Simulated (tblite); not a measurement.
**Geometry relaxation of C$_{5}$H$_{11}$O$_{2}$PSi$_{2}$**

- system: C$_{5}$H$_{11}$O$_{2}$PSi$_{2}$
- method: GFN2-xTB geometry optimisation, gas phase (tblite 0.8.0)

It belongs to a series of runs on one base structure; here: H on Si replaced by OCHO.

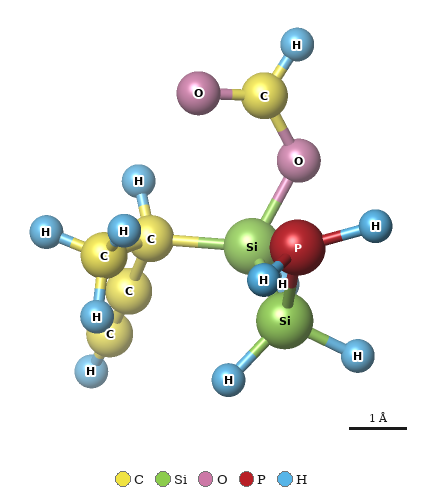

**Figure 1.** The structure as given in the input (ball-and-stick view, seen at a tilt).

Results in brief:

```json
{"quantity": "outcome", "value": "converged"}
{"quantity": "total energy", "value": "−826.9651 eV"}
{"quantity": "hardware", "value": "1 CPU thread, shared host"}
{"quantity": "wall time", "value": "5.7 s"}
{"quantity": "peak memory", "value": "0.18 GiB"}
```

The input:
```
{"job": {"kind": "relax", "xc": "GFN2-xTB", "basis": "xTB"}, "charge": 0, "multiplicity": 1}
C     -3.410200    -0.783100    -1.301900
C     -2.507800    -0.384400    -0.624100
C     -1.401600     0.089800     0.237400
C     -1.080600    -0.987900     1.193600
Si    -0.034900     0.622800    -0.849000
O      0.626600     2.180500    -0.443800
C      0.637900     2.661700     0.865600
O      0.183200     2.034300     1.845800
Si     1.576300    -0.918800    -1.087800
P      3.107300    -0.500300     0.445200
H     -4.242900    -1.134600    -1.896300
H     -1.807300     1.000200     0.754400
H     -1.115900    -1.971800     0.703200
H     -1.884200    -0.993400     1.979500
H     -0.116100    -0.871200     1.717600
H     -0.597600     0.795500    -2.197900
H      1.072000     3.638400     1.036100
H      1.026200    -2.277800    -0.969500
H      2.209500    -0.779400    -2.404500
H      4.195000     0.295500    -0.092300
H      3.556400    -1.699300     1.088100
```

The first line tells a small driver script what to run in tblite; the rest is the geometry in Å.

Launch command:
```bash
OMP_NUM_THREADS=1 python <driver script> task.json out
```

What the program printed:
```
step      E/eV     max force
  0    -825.23940    3.990
  1    -825.67196    4.377
  2    -825.89960    3.135
  3    -825.99793    3.150
  4    -826.22477    1.202
  5    -826.40194    1.219
  6    -826.47153    0.749
  7    -826.50647    0.415
  8    -826.53530    0.517
  9    -826.56324    0.562
 10    -826.58857    0.357
 11    -826.60618    0.306
 12    -826.62149    0.378
 13    -826.64013    0.461
 14    -826.65655    0.331
 15    -826.66537    0.177
 16    -826.66972    0.179
 17    -826.67292    0.191
 18    -826.67639    0.154
 19    -826.68007    0.140
 20    -826.68304    0.133
 21    -826.68522    0.133
 22    -826.68708    0.103
 23    -826.68891    0.113
 24    -826.69074    0.123
 25    -826.69253    0.141
 26    -826.69440    0.117
 27    -826.69643    0.122
 28    -826.69834    0.111
 29    -826.70007    0.120
 30    -826.70198    0.147
 31    -826.70427    0.147
 32    -826.70653    0.107
 33    -826.70820    0.092
 34    -826.70940    0.075
 35    -826.71070    0.111
 36    -826.71286    0.188
 37    -826.71632    0.242
 38    -826.72015    0.224
 39    -826.72278    0.129
 40    -826.72412    0.083
 41    -826.72493    0.085
 42    -826.72574    0.115
 43    -826.72679    0.093
 44    -826.72838    0.117
 45    -826.73002    0.131
 46    -826.73203    0.098
 47    -826.73414    0.124
 48    -826.73606    0.153
 49    -826.73815    0.180
 50    -826.74100    0.193
 51    -826.74624    0.187
 52    -826.75160    0.194
 53    -826.75530    0.247
 54    -826.75950    0.150
 55    -826.76176    0.399
 56    -826.76514    0.155
 57    -826.76859    0.154
 58    -826.77799    0.297
 59    -826.78634    0.255
 60    -826.79299    0.310
 61    -826.80231    0.219
 62    -826.80976    0.183
 63    -826.81552    0.189
 64    -826.82036    0.212
 65    -826.82423    0.256
 66    -826.82723    0.272
 67    -826.83168    0.148
 68    -826.83624    0.112
 69    -826.83966    0.109
 70    -826.84362    0.155
 71    -826.84677    0.212
 72    -826.84988    0.317
 73    -826.85322    0.247
 74    -826.85700    0.206
 75    -826.86042    0.142
 76    -826.86262    0.085
 77    -826.86397    0.129
 78    -826.86508    0.067
 79    -826.86639    0.085
 80    -826.86753    0.076
 81    -826.86843    0.071
 82    -826.86915    0.062
 83    -826.86974    0.060
 84    -826.87018    0.056
 85    -826.87048    0.040
 86    -826.87073    0.035
 87    -826.87100    0.047
 88    -826.87130    0.066
 89    -826.87161    0.058
 90    -826.87190    0.042
 91    -826.87217    0.036
 92    -826.87244    0.042
 93    -826.87273    0.044
 94    -826.87303    0.037
 95    -826.87335    0.042
 96    -826.87371    0.047
 97    -826.87409    0.055
 98    -826.87444    0.041
 99    -826.87469    0.033
100    -826.87486    0.032
101    -826.87502    0.033
102    -826.87522    0.037
103    -826.87548    0.038
104    -826.87576    0.041
105    -826.87597    0.047
106    -826.87604    0.108
107    -826.87616    0.036
108    -826.87623    0.031
109    -826.87638    0.025
110    -826.87649    0.023
111    -826.87664    0.032
112    -826.87680    0.037
113    -826.87699    0.037
114    -826.87718    0.036
115    -826.87735    0.027
116    -826.87750    0.035
117    -826.87762    0.041
118    -826.87778    0.044
119    -826.87800    0.039
120    -826.87832    0.040
121    -826.87869    0.047
122    -826.87901    0.038
123    -826.87924    0.082
124    -826.87948    0.036
125    -826.87985    0.034
126    -826.88030    0.046
127    -826.88073    0.059
128    -826.88147    0.070
129    -826.88252    0.076
130    -826.88393    0.090
131    -826.88534    0.113
132    -826.88505    0.360
133    -826.88703    0.087
134    -826.88757    0.048
135    -826.88865    0.080
136    -826.88948    0.105
137    -826.89057    0.080
138    -826.89183    0.091
139    -826.89358    0.177
140    -826.89489    0.129
141    -826.89712    0.138
142    -826.89863    0.338
143    -826.90073    0.147
144    -826.90183    0.168
145    -826.90298    0.150
146    -826.90463    0.118
147    -826.90558    0.098
148    -826.90763    0.108
149    -826.90942    0.121
150    -826.91184    0.174
151    -826.91176    0.450
152    -826.91493    0.479
153    -826.91827    0.108
154    -826.91986    0.083
155    -826.92135    0.405
156    -826.92323    0.089
157    -826.92408    0.074
158    -826.92716    0.162
159    -826.92814    0.072
160    -826.92906    0.080
161    -826.92973    0.071
162    -826.93043    0.064
163    -826.93113    0.131
164    -826.93195    0.148
165    -826.93277    0.118
166    -826.93345    0.161
167    -826.93395    0.099
168    -826.93472    0.089
169    -826.93575    0.133
170    -826.93825    0.139
171    -826.93967    0.106
172    -826.94179    0.170
173    -826.94172    0.418
174    -826.94332    0.210
175    -826.94523    0.084
176    -826.94621    0.063
177    -826.94809    0.177
178    -826.94902    0.148
179    -826.94994    0.093
180    -826.95132    0.098
181    -826.95203    0.125
182    -826.95302    0.060
183    -826.95414    0.072
184    -826.95513    0.074
185    -826.95566    0.046
186    -826.95597    0.051
187    -826.95622    0.065
188    -826.95644    0.039
189    -826.95671    0.049
190    -826.95704    0.050
191    -826.95735    0.036
192    -826.95773    0.050
193    -826.95823    0.045
194    -826.95859    0.054
195    -826.95894    0.048
196    -826.95930    0.061
197    -826.95968    0.061
198    -826.96004    0.048
199    -826.96035    0.038
200    -826.96064    0.037
201    -826.96095    0.043
202    -826.96128    0.037
203    -826.96155    0.035
204    -826.96177    0.038
205    -826.96198    0.039
206    -826.96218    0.032
207    -826.96234    0.021
208    -826.96244    0.021
209    -826.96252    0.029
210    -826.96258    0.019
211    -826.96267    0.020
212    -826.96274    0.018
213    -826.96280    0.024
214    -826.96286    0.022
215    -826.96294    0.020
216    -826.96302    0.021
217    -826.96309    0.020
218    -826.96314    0.018
219    -826.96317    0.018
220    -826.96323    0.020
221    -826.96331    0.026
222    -826.96340    0.029
223    -826.96348    0.024
224    -826.96354    0.020
225    -826.96359    0.021
226    -826.96365    0.021
227    -826.96372    0.028
228    -826.96379    0.030
229    -826.96386    0.035
230    -826.96393    0.028
231    -826.96400    0.026
232    -826.96410    0.025
233    -826.96421    0.023
234    -826.96432    0.031
235    -826.96442    0.022
236    -826.96451    0.031
237    -826.96460    0.021
238    -826.96468    0.020
239    -826.96476    0.020
240    -826.96484    0.020
241    -826.96491    0.016
242    -826.96495    0.027
243    -826.96498    0.029
244    -826.96502    0.028
245    -826.96504    0.021
246    -826.96506    0.013
247    -826.96508    0.009
```

Trajectory as extended XYZ (Å, eV, eV/Å), 5 of the 248 frames kept, from step=0 to step=247:
```
21
Properties=species:S:1:pos:R:3:forces:R:3 step=0 energy=-825.23940
C    -3.4102   -0.7831   -1.3019   -0.8020  -0.3310  -0.5280
C    -2.5078   -0.3844   -0.6241    0.3370   0.2830   0.4260
C    -1.4016    0.0898    0.2374   -2.6900   0.9070  -0.3400
C    -1.0806   -0.9879    1.1936   -0.4090  -1.2140   2.0010
Si   -0.0349    0.6228   -0.8490    1.2180   1.7490  -1.1570
O     0.6266    2.1805   -0.4438   -0.4010   0.3020   2.7020
C     0.6379    2.6617    0.8656   -1.6310  -3.3060   0.8830
O     0.1832    2.0343    1.8458    1.3970   1.7560  -3.2990
Si    1.5763   -0.9188   -1.0878    1.0730  -0.7180  -0.3140
P     3.1073   -0.5003    0.4452    0.0490   0.8420   1.4570
H    -4.2429   -1.1346   -1.8963    0.8980   0.3540   0.6040
H    -1.8073    1.0002    0.7544    0.2350  -0.6660  -0.1190
H    -1.1159   -1.9718    0.7032    0.1870   0.2910   0.1530
H    -1.8842   -0.9934    1.9795    0.7380  -0.2210  -0.4790
H    -0.1161   -0.8712    1.7176   -0.3740   0.0580  -0.3160
H    -0.5976    0.7955   -2.1979    0.0140   0.5180   0.0700
H     1.0720    3.6384    1.0361    0.2150   0.2590  -0.6460
H     1.0262   -2.2778   -0.9695    0.1840   0.0500  -0.0170
H     2.2095   -0.7794   -2.4045   -0.0650  -0.1780  -0.1380
H     4.1950    0.2955   -0.0923   -0.5240  -1.4600   0.1760
H     3.5564   -1.6993    1.0881    0.3520   0.7250  -1.1190
21
Properties=species:S:1:pos:R:3:forces:R:3 step=62 energy=-826.80976
C    -3.5366   -0.9341   -1.2528    0.0290   0.0600   0.0550
C    -2.6699   -0.3822   -0.6373    0.0340  -0.0700  -0.0660
C    -1.5932    0.1699    0.1575    0.0270  -0.0150   0.0190
C    -1.2395   -0.8537    1.2511   -0.0240   0.0150  -0.0130
Si   -0.0985    0.6641   -0.9653    0.0560  -0.0280   0.0870
O     0.4611    2.1850   -0.4339   -0.1000  -0.1080   0.0430
C     0.9521    2.3681    0.7601    0.0200  -0.0310   0.0130
O     1.1686    1.5043    1.5630    0.0430   0.0260  -0.0890
Si    1.6418   -0.8716   -0.9626    0.0870  -0.0090   0.1230
P     2.9711   -0.6750    0.8354   -0.0580  -0.0840  -0.0390
H    -4.3252   -1.3867   -1.7752    0.0000   0.0220  -0.0370
H    -1.9675    1.0839    0.6399   -0.0270  -0.0620  -0.0050
H    -0.7124   -1.7075    0.8371    0.0410  -0.0680  -0.1220
H    -2.1569   -1.2306    1.6990   -0.0150   0.0600   0.1260
H    -0.6129   -0.4209    2.0261    0.0040   0.1170  -0.0390
H    -0.5826    1.1453   -2.2569   -0.0200   0.0710  -0.0010
H     1.1475    3.4390    0.9580    0.0160  -0.0500  -0.0150
H     1.1627   -2.2552   -0.9130   -0.0790  -0.0870  -0.0530
H     2.4125   -0.7758   -2.2149   -0.0100   0.0140  -0.0380
H     3.5947    0.4602    0.3528    0.1000   0.0970   0.0200
H     3.9743   -1.5093    0.3314   -0.1250   0.1310   0.0290
21
Properties=species:S:1:pos:R:3:forces:R:3 step=124 energy=-826.87948
C    -3.4995   -1.0763   -1.3179   -0.0080   0.0150  -0.0040
C    -2.6540   -0.5180   -0.6805    0.0030   0.0110  -0.0180
C    -1.6391    0.1271    0.1208   -0.0040   0.0040   0.0180
C    -1.2124   -0.8107    1.2584   -0.0030  -0.0110   0.0340
Si   -0.1455    0.7017   -0.9583   -0.0120  -0.0150  -0.0020
O     0.3322    2.1933   -0.2975   -0.0010   0.0020  -0.0220
C     1.0565    2.3803    0.7647   -0.0010  -0.0080  -0.0220
O     1.5316    1.5262    1.4589    0.0040  -0.0130   0.0180
Si    1.6086   -0.8213   -0.9681   -0.0200   0.0010   0.0090
P     2.8597   -0.7118    0.8828    0.0060   0.0030  -0.0050
H    -4.2547   -1.5464   -1.8731    0.0090  -0.0180  -0.0120
H    -2.0954    1.0224    0.5632   -0.0100   0.0160   0.0010
H    -0.8795   -1.7672    0.8596    0.0270   0.0190  -0.0010
H    -2.0544   -0.9995    1.9227   -0.0080  -0.0100   0.0130
H    -0.4046   -0.3752    1.8436    0.0130   0.0100  -0.0170
H    -0.6449    1.2946   -2.2002    0.0130  -0.0070   0.0150
H     1.2015    3.4565    0.9680   -0.0120   0.0250   0.0150
H     1.0716   -2.1896   -1.0146    0.0020  -0.0110  -0.0150
H     2.3899   -0.6732   -2.2099    0.0030   0.0190  -0.0110
H     3.6034    0.3918    0.4958   -0.0080  -0.0180  -0.0130
H     3.8201   -1.5878    0.3811    0.0060  -0.0150   0.0180
21
Properties=species:S:1:pos:R:3:forces:R:3 step=185 energy=-826.95566
C    -2.8821   -1.7520   -1.2866   -0.0020   0.0030  -0.0270
C    -2.3843   -0.8576   -0.6664    0.0010   0.0040   0.0020
C    -1.7486    0.1736    0.1202   -0.0040  -0.0070  -0.0090
C    -1.2664   -0.4184    1.4496   -0.0090  -0.0050   0.0030
Si   -0.3012    0.9415   -0.8897    0.0280   0.0090  -0.0150
O     0.1623    2.2532    0.0943    0.0120   0.0030   0.0330
C     1.3481    2.4076    0.5929   -0.0340  -0.0140  -0.0110
O     2.2985    1.7022    0.3887    0.0310  -0.0130  -0.0240
Si    1.5113   -0.4789   -1.1536   -0.0150  -0.0370  -0.0220
P     2.2598   -1.0441    0.8845    0.0320  -0.0220   0.0150
H    -3.3326   -2.5214   -1.8383   -0.0170  -0.0060  -0.0030
H    -2.4970    0.9467    0.3289   -0.0180   0.0170   0.0120
H    -0.5636   -1.2337    1.2754    0.0050   0.0110   0.0030
H    -2.1071   -0.8156    2.0159   -0.0130   0.0100   0.0210
H    -0.7702    0.3428    2.0495   -0.0090  -0.0070   0.0090
H    -0.8554    1.7193   -2.0017    0.0020  -0.0060   0.0060
H     1.4085    3.2934    1.2505   -0.0250   0.0110  -0.0080
H     1.0422   -1.6923   -1.8556    0.0280   0.0300   0.0190
H     2.5728    0.0851   -1.9939   -0.0150   0.0120  -0.0070
H     3.5653   -0.6637    0.6623    0.0150  -0.0110   0.0000
H     2.5306   -2.3707    0.5723    0.0050   0.0150   0.0040
21
Properties=species:S:1:pos:R:3:forces:R:3 step=247 energy=-826.96508
C    -3.0298   -1.6335   -1.3512   -0.0010  -0.0030  -0.0070
C    -2.4697   -0.8105   -0.6867   -0.0010   0.0000   0.0020
C    -1.7771    0.1572    0.1310   -0.0030   0.0010   0.0010
C    -1.3346   -0.4837    1.4521    0.0000   0.0000  -0.0020
Si   -0.2846    0.8714   -0.8479    0.0050  -0.0060   0.0040
O     0.1525    2.1769    0.1559    0.0050   0.0040   0.0010
C     1.3698    2.4119    0.5274    0.0010   0.0010  -0.0050
O     2.3423    1.7902    0.1934    0.0010  -0.0070   0.0020
Si    1.5512   -0.5238   -1.0887    0.0010  -0.0010   0.0030
P     2.3976   -1.0146    0.9351   -0.0060   0.0040   0.0000
H    -3.5348   -2.3470   -1.9303   -0.0040  -0.0050  -0.0030
H    -2.4821    0.9673    0.3544    0.0010   0.0060   0.0030
H    -0.6555   -1.3161    1.2683    0.0000  -0.0040   0.0040
H    -2.1961   -0.8604    2.0017    0.0020  -0.0070  -0.0040
H    -0.8219    0.2477    2.0745    0.0020  -0.0010   0.0030
H    -0.7888    1.6292   -1.9976   -0.0050   0.0050  -0.0040
H     1.4318    3.2786    1.2094    0.0040   0.0040   0.0000
H     1.0944   -1.7916   -1.6931   -0.0010   0.0030   0.0010
H     2.5542    0.0187   -2.0102   -0.0010   0.0010   0.0010
H     3.6401   -0.4650    0.7101    0.0050   0.0050  -0.0040
H     2.8321   -2.2860    0.5918   -0.0040   0.0000   0.0050
```

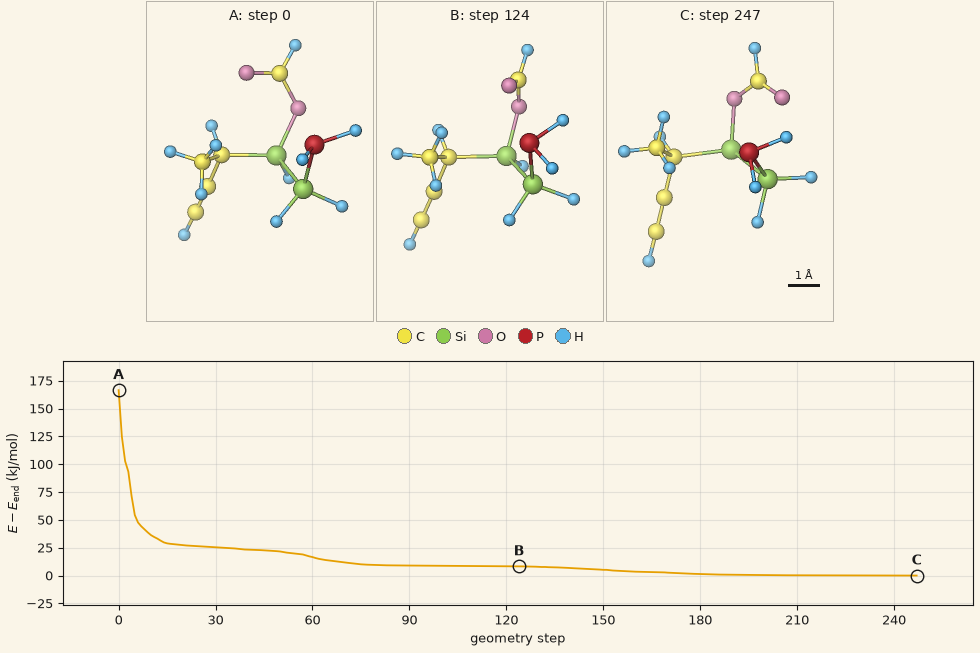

**Figure 2.** Frames of the relaxation (ball-and-stick view, seen at a tilt) above the curves, on which the letters mark them (steps are counted from 0).

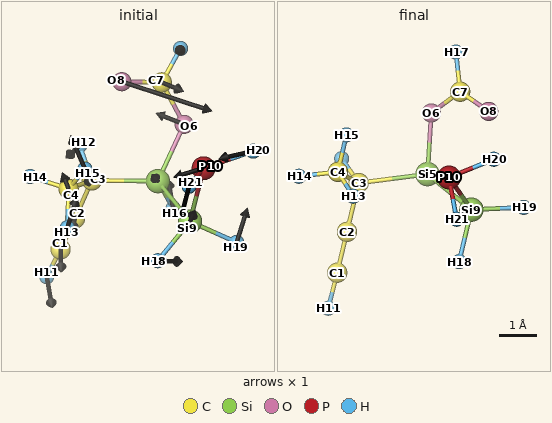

**Figure 3.** Before (left) and after (right) the relaxation, at one scale (ball-and-stick view, seen at a tilt). The black arrows give the displacements, at true length. After 247 geometry steps the energy has fallen by 166.5 kJ/mol. The largest force component goes from 3.3 to 0.007 eV/Å. O8 moves most after the best rigid fit: 2.70 Å. By element the largest moves are O 2.70 Å, H 1.43 Å, C 0.97 Å, P 0.88 Å, Si 0.49 Å. Among the contacts that change: O6–C7 1.395 → 1.294 Å, C3–Si5 1.825 → 1.922 Å, Si5–Si9 2.243 → 2.318 Å, P10–H20 1.451 → 1.377 Å. Among the angles that change: H20–P10–H21 113.0° → 92.5°, Si9–P10–H21 111.7° → 95.5°, Si9–P10–H20 111.5° → 96.1°. (Atoms are counted from 1 in the order of the input.)

Hardware: one thread of Arm Neoverse N1. The machine was shared with other jobs.
